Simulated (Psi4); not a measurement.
# MP3/cc-pVTZ run of LiH (SMILES [LiH])

Aim: the vertical singlet–triplet gap of LiH at MP3/cc-pVTZ, from 2 runs. 

The results are computed with Psi4 1.11.

### 1 The system as given

LiH: 2 atoms, total charge 0, spin state singlet. As SMILES, `[LiH]`. Geometry: the measured bond length.

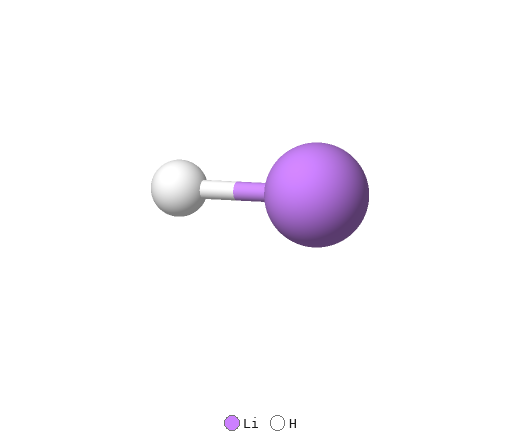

Viewed from a chosen angle; lithium purple, hydrogen white.

### 2 A single-point energy at MP3/cc-pVTZ

Contents of hli.inp:

```
memory 1600 mb

molecule {
  0 1
  Li     0.000000     0.000000     0.000000
  H      0.000000     0.000000     1.595700
  units angstrom
  symmetry c1
}

set globals {
  basis cc-pVTZ
  reference rhf
  puream true
  e_convergence 1e-09
  d_convergence 1e-08
  scf_type pk
  num_frozen_docc 0
  mp_type conv
}

e = energy("mp3")
```

The run is started by

```
psi4 hli.inp hli.out -n 1
```

hli.out:

```text
[...]
  Running in c1 symmetry.
[...]
  Nuclear repulsion =    0.994881012727956
[...]
  Multiplicity = 1
[...]
  Nalpha       = 2
  Nbeta        = 2
[...]
    Number of basis functions: 44
[...]
   @RHF iter   1:    -7.97290167971688   -2.67283e-01   2.43597e-03 ADIIS/DIIS
[...]
   @RHF iter   8:    -7.98664923434758   -7.01394e-12   3.36274e-09 DIIS
[...]
    Orbital Energies [Eh]
    ---------------------
    Doubly Occupied:
       1A     -2.446473     2A     -0.301278
    Virtual:
       3A     -0.000295     4A      0.034759     5A      0.034759
       6A      0.073336     7A      0.128837     8A      0.128837
       9A      0.130089    10A      0.187211    11A      0.210282
      12A      0.210282    13A      0.216164    14A      0.216164
      15A      0.300931    16A      0.451258    17A      0.468210
      18A      0.468210    19A      0.517934    20A      0.517934
      21A      0.529278    22A      0.529278    23A      0.537001
      24A      0.537001    25A      0.573443    26A      0.630231
[...]
  @RHF Final Energy:    -7.98664923434758
   => Energetics <=
    Nuclear Repulsion Energy =              0.9948810127279565
    One-Electron Energy =                 -12.4675574801369429
    Two-Electron Energy =                   3.4860272330614039
    Total Energy =                         -7.9866492343475821
[...]
 Multipole Moments:
 ------------------------------------------------------------------------------------
     Multipole            Electronic (a.u.)      Nuclear  (a.u.)        Total (a.u.)
 ------------------------------------------------------------------------------------
 L = 1.  Multiply by 2.5417464519 to convert [e a0] to [Debye]
 Dipole X            :          0.0000000            0.0000000            0.0000000
 Dipole Y            :         -0.0000000            0.0000000           -0.0000000
 Dipole Z            :         -3.8560246            1.5004326           -2.3555920
 Magnitude           :                                                    2.3555920
[...]
	SCS-MP2 Total Energy (a.u.)        :    -8.03356306131670
	SOS-MP2 Total Energy (a.u.)        :    -8.03736710149475
[...]
	SOS-PI-MP2 Total Energy (a.u.)     :    -8.04126847589069
[...]
	MP2 Total Energy (a.u.)            :    -8.02595498096060
[...]
	SCS-MP3 Total Energy (a.u.)        :    -8.03549463973947
[...]
	MP3 Total Energy (a.u.)            :    -8.03368129465166
[...]
```

Wall time 1.6 s (1 thread of Intel Xeon 6975P-C (Granite Rapids), shared host); peak memory 0.28 GiB.

### 3 The triplet at the same level

Contents of job.py:

```python
import psi4

psi4.set_memory(1600000000)
psi4.set_num_threads(1)
psi4.core.set_output_file('hli.out', False)

molecule = psi4.geometry("""
0 3
Li     0.000000     0.000000     0.000000
H      0.000000     0.000000     1.595700
units angstrom
symmetry c1
""")

options = {'basis': 'cc-pVTZ', 'reference': 'uhf', 'puream': True, 'e_convergence': 1e-09, 'd_convergence': 1e-08, 'scf_type': 'pk', 'num_frozen_docc': 0, 'maxiter': 100, 'mp_type': 'conv'}
psi4.set_options(options)

energy_value, wavefunction = psi4.energy('mp3', return_wfn=True)
print('E =', round(energy_value, 9))
```

The run is started by

```
python job.py
```

hli.out:

```text
[...]
  Running in c1 symmetry.
[...]
  Nuclear repulsion =    0.994881012727956
[...]
  Multiplicity = 3
[...]
  Nalpha       = 3
  Nbeta        = 1
[...]
    Number of basis functions: 44
[...]
   @UHF iter   1:    -7.88138422877827   -1.75766e-01   2.38176e-03 DIIS/ADIIS
[...]
   @UHF iter  10:    -7.90257472344367   -4.25526e-12   2.16158e-09 DIIS
[...]
   @S^2 Observed:                2.000012546E+00
[...]
    Orbital Energies [Eh]
    ---------------------
    Alpha Occupied:
       1A     -2.492021     2A     -0.636036     3A     -0.174382
    Alpha Virtual:
       4A      0.018018     5A      0.018018     6A      0.039755
       7A      0.104480     8A      0.104480     9A      0.109955
      10A      0.161345    11A      0.185793    12A      0.185793
      13A      0.199755    14A      0.199755    15A      0.268329
      16A      0.369692    17A      0.440097    18A      0.440097
      19A      0.464009    20A      0.490177    21A      0.490177
      22A      0.515085    23A      0.515085    24A      0.520079
      25A      0.520079    26A      0.633400    27A      0.666646
[...]
  @UHF Final Energy:    -7.90257472344367
   => Energetics <=
    Nuclear Repulsion Energy =              0.9948810127279565
    One-Electron Energy =                 -12.0186941903565252
    Two-Electron Energy =                   3.1212384541848959
    Total Energy =                         -7.9025747234436725
  UHF NO Occupations:
  HONO-2 :    1  A 1.9999937
  HONO-1 :    2  A 1.0000000
  HONO-0 :    3  A 1.0000000
  LUNO+0 :    4  A 0.0000063
  LUNO+1 :    5  A 0.0000000
[...]
 Multipole Moments:
 ------------------------------------------------------------------------------------
     Multipole            Electronic (a.u.)      Nuclear  (a.u.)        Total (a.u.)
 ------------------------------------------------------------------------------------
 L = 1.  Multiply by 2.5417464519 to convert [e a0] to [Debye]
 Dipole X            :          0.0000000            0.0000000            0.0000000
 Dipole Y            :          0.0000000            0.0000000            0.0000000
 Dipole Z            :          0.2783780            1.5004326            1.7788106
 Magnitude           :                                                    1.7788106
[...]
	SCS-MP2 Total Energy (a.u.)        :    -7.91705833175925
	SOS-MP2 Total Energy (a.u.)        :    -7.91794982042603
[...]
	SOS-PI-MP2 Total Energy (a.u.)     :    -7.91913252019391
[...]
	MP2 Total Energy (a.u.)            :    -7.91527535442569
[...]
	SCS-MP3 Total Energy (a.u.)        :    -7.91758265143962
[...]
	MP3 Total Energy (a.u.)            :    -7.91737263314717
[...]
```

Standard output:

```text
E = -7.917372633
```

Run time: 1.8 s. Hardware: 1 thread of Intel Xeon 6975P-C (Granite Rapids), shared host; peak memory 0.28 GiB.

### 4 What came out

At MP3/cc-pVTZ:

| quantity | value |
| --- | --- |
| singlet: total energy | -8.03368 Eh |
| singlet: HOMO energy (Hartree–Fock orbitals) | -8.20 eV |
| singlet: LUMO energy (Hartree–Fock orbitals) | -0.01 eV |
| singlet: HOMO–LUMO gap (Hartree–Fock orbitals) | 8.19 eV |
| singlet: correlation energy | -47.0 mEh |
| triplet: total energy | -7.91737 Eh |
| triplet: HOMO energy (Hartree–Fock orbitals) (highest over α and β) | -4.75 eV |
| triplet: LUMO energy (Hartree–Fock orbitals) (lowest over α and β) | -1.34 eV |
| triplet: correlation energy | -14.8 mEh |
| triplet: ⟨S²⟩ of the reference determinant | 2.000 |
| vertical energy of the triplet above the singlet | 3.165 eV |

At this shape the triplet lies 3.16 eV (305 kJ/mol) above the singlet.
